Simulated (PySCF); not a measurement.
**C3H5Cl (2-chloropropene) at 6 levels**

We compute a comparison of 6 runs (B3LYP/6-31G*, PBE0/def2-SVP, SVWN5/cc-pVDZ, r2SCAN/def2-TZVP, MP2/def2-TZVP, CCSD(T)/def2-SVPD) of C3H5Cl (2-chloropropene). The job is set up through a Python script.

The calculation is run with PySCF 2.14.0.

## (1) The structure to begin with

The species is C3H5Cl (9 atoms), meant as a singlet with charge 0. As SMILES, `C=C(C)Cl`. Geometry: relaxed at PBE0-D4/def2-TZVP.

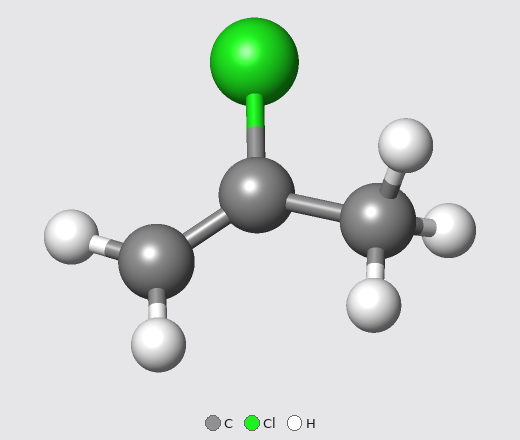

Viewed from a chosen angle; carbon grey, chlorine green, hydrogen white.

## (2) Energy and gradient at B3LYP/6-31G(d) (Cartesian functions) (run 1)

The input, mol.xyz:

```xyz
9

C     -0.231310     1.302260    -0.474160
C     -0.190530    -0.019610    -0.427330
C      0.323140    -0.847030     0.695450
Cl    -0.777200    -0.951810    -1.773520
H     -0.621600     1.834610    -1.330690
H      0.135450     1.878140     0.367040
H     -0.459760    -1.507750     1.076110
H      1.148070    -1.480680     0.360190
H      0.673750    -0.208140     1.506920
```

The input, calc.py:

```python
import pyscf.grad
from pyscf import gto, dft

molecule = gto.Mole()
molecule.atom = 'mol.xyz'
molecule.verbose = 3
molecule.cart = True
molecule.basis = '6-31g*'
molecule.max_memory = 1860
molecule.build()

myscf = dft.RKS(molecule, xc='b3lyp')
myscf.conv_tol = 1e-10
myscf.grids.level = 5
myscf.kernel()
if not myscf.converged:
    myscf = myscf.newton().run(myscf.mo_coeff, myscf.mo_occ)

etot = myscf.e_tot
print('E(%s) = %.9f' % ('B3LYP', etot))
grad = myscf.Gradients().kernel()
myscf.analyze()
```

Command:

```sh
OMP_NUM_THREADS=1 python calc.py
```

The log of the run:

```text
converged SCF energy = -577.506379832879
[... 11 lines left out ...]
MO #2   energy= -10.2510915796043  occ= 2
[... 8 lines left out ...]
MO #11  energy= -0.706768979520634 occ= 2
[... 8 lines left out ...]
MO #20  energy= -0.251831541588942 occ= 2
[... 8 lines left out ...]
MO #29  energy= 0.320304372905681  occ= 0
[... 8 lines left out ...]
MO #38  energy= 0.644890505916515  occ= 0
[... 8 lines left out ...]
MO #47  energy= 0.901184702918893  occ= 0
[... 8 lines left out ...]
MO #56  energy= 1.44662083567909   occ= 0
[... 8 lines left out ...]
MO #65  energy= 2.3027795381058    occ= 0
[... 8 lines left out ...]
MO #74  energy= 4.41227351729563   occ= 0
[... 10 lines left out ...]
Dipole moment(X, Y, Z, Debye):  0.63610,  0.56660,  1.44392
```

Wall time 28 s (1 thread of AMD EPYC 7R43 (Zen 3), shared host); peak memory 0.72 GiB.

## (3) Energy and gradient at PBE0/def2-SVP (run 2)

The input, calc.py:

```python
import pyscf.grad
from pyscf import gto, dft

mol = gto.M(
    atom='''
C     -0.231310     1.302260    -0.474160
C     -0.190530    -0.019610    -0.427330
C      0.323140    -0.847030     0.695450
Cl    -0.777200    -0.951810    -1.773520
H     -0.621600     1.834610    -1.330690
H      0.135450     1.878140     0.367040
H     -0.459760    -1.507750     1.076110
H      1.148070    -1.480680     0.360190
H      0.673750    -0.208140     1.506920
''',
    charge=0,
    verbose=3,
    spin=0,
    max_memory=1860,
    basis='def2-svp',
)

calc0 = dft.RKS(mol, xc='pbe0')
calc0.grids.level = 5
calc0.conv_tol = 1e-10
calc0.kernel()
if not calc0.converged:
    calc0 = calc0.newton().run(calc0.mo_coeff, calc0.mo_occ)

etot = calc0.e_tot
print('Final energy', etot)
grad = calc0.Gradients().kernel()
dip = calc0.dip_moment()
pop, q = calc0.mulliken_pop()
```

Command:

```sh
OMP_NUM_THREADS=1 python calc.py
```

The log of the run:

```text
converged SCF energy = -576.980802088191
Final energy -576.9808020881912
[... 8 lines left out ...]
Dipole moment(X, Y, Z, Debye):  0.59267,  0.40978,  1.34096
[... 95 lines left out ...]
charge of    8H =      0.04322
```

Run time: 28 s. Hardware: 1 thread of AMD EPYC 7R43 (Zen 3), shared host; peak memory 0.82 GiB.

Runs 3 to 5 aren't shown in full; the table further down has their settings and results.

## (4) The energy at CCSD(T)/def2-SVPD (run 6)

The input, calc.py:

```python
from pyscf import gto, cc

mol = gto.M(
    atom='''
C     -0.437113     2.460915    -0.896033
C     -0.360050    -0.037058    -0.807537
C      0.610646    -1.600655     1.314210
Cl    -1.468695    -1.798660    -3.351467
H     -1.174654     3.466910    -2.514640
H      0.255963     3.549170     0.693605
H     -0.868820    -2.849235     2.033553
H      2.169538    -2.798080     0.680660
H      1.273203    -0.393328     2.847666
''',
    basis='def2-svpd',
    charge=0,
    verbose=3,
    max_memory=1860,
    unit='bohr',
)

calc0 = mol.RHF()
calc0.conv_tol = 1e-10
calc0.kernel()
if not calc0.converged:
    calc0 = calc0.newton().run(calc0.mo_coeff, calc0.mo_occ)

mycc = cc.CCSD(calc0, frozen=8)
mycc.kernel()
e_t = mycc.ccsd_t()
e_final = mycc.e_tot + e_t
print('E(%s) = %.9f' % ('CCSD(T)', e_final))
calc0.analyze()
```

Command:

```sh
OMP_NUM_THREADS=1 python calc.py
```

The log of the run:

```text
converged SCF energy = -575.774148571148
[... 10 lines left out ...]
MO #7   energy= -8.03727555908884  occ= 2
[... 14 lines left out ...]
MO #22  energy= 0.118277834976197  occ= 0
[... 14 lines left out ...]
MO #37  energy= 0.315922979207914  occ= 0
[... 14 lines left out ...]
MO #52  energy= 0.497439972811016  occ= 0
[... 14 lines left out ...]
MO #67  energy= 0.684691067241337  occ= 0
[... 14 lines left out ...]
MO #82  energy= 1.22987176359855   occ= 0
[... 14 lines left out ...]
MO #97  energy= 1.79449849369574   occ= 0
[... 14 lines left out ...]
MO #112 energy= 2.45117018294823   occ= 0
[... 14 lines left out ...]
MO #127 energy= 3.61899630323812   occ= 0
[... 10 lines left out ...]
Dipole moment(X, Y, Z, Debye):  0.68701,  0.71688,  1.56325
```

Wall time 2.1 min (1 thread of AMD EPYC 7R43 (Zen 3), shared host); peak memory 2 GiB.

## (5) Overview of the runs

| run | level | Cartesian functions | integration grid | energy (Eh) | dipole moment (D) of the reference | HOMO energy (eV) | LUMO energy (eV) | wall time |
| --- | --- | --- | --- | --- | --- | --- | --- | --- |
| 1 | B3LYP/6-31G* (Cartesian functions) | yes | 5 | -577.506380 | 1.68 | -6.85 | 0.26 | 28 s |
| 2 | PBE0/def2-SVP | no | 5 | -576.980802 | 1.52 | -7.19 | 0.26 | 28 s |
| 3 | SVWN5/cc-pVDZ | no | 5 | -574.916943 | 1.52 | -6.11 | -0.91 | 23 s |
| 4 | r2SCAN/def2-TZVP | no | 5 | -577.460642 | 1.61 | -6.36 | -0.79 | 2.4 min |
| 5 | MP2/def2-TZVP | no | – | -576.723736 | 1.76 | -9.83 | 3.81 | 2.1 min |
| 6 | CCSD(T)/def2-SVPD | no | – | -576.417568 | 1.85 | -9.92 | 2.58 | 2.1 min |

## (6) Results

```
                                          quantity          value
                               run 6: total energy  -576.41757 Eh
       run 6: dipole moment (Hartree–Fock density)         1.85 D
        run 6: HOMO energy (Hartree–Fock orbitals)       -9.92 eV
        run 6: LUMO energy (Hartree–Fock orbitals)        2.58 eV
      run 6: HOMO–LUMO gap (Hartree–Fock orbitals)       12.50 eV
run 6: correlation energy (8 core orbitals frozen)     -643.4 mEh
                             run 6: (T) correction     -22.54 mEh
                              run 6: T1 diagnostic          0.010
```

In words: Over runs 1, 2, 3, 4 the dipole moment (its size) runs from 1.52 D (PBE0/def2-SVP) to 1.68 D (B3LYP/6-31G*). The two ends differ in method and basis. Over runs 1, 2, 3, 4 the HOMO–LUMO gap runs from 5.20 eV (SVWN5/cc-pVDZ) to 7.45 eV (PBE0/def2-SVP). Totals of different functionals can't be ranked against each other. All runs together took 7.9 min, the longest 2.4 min.
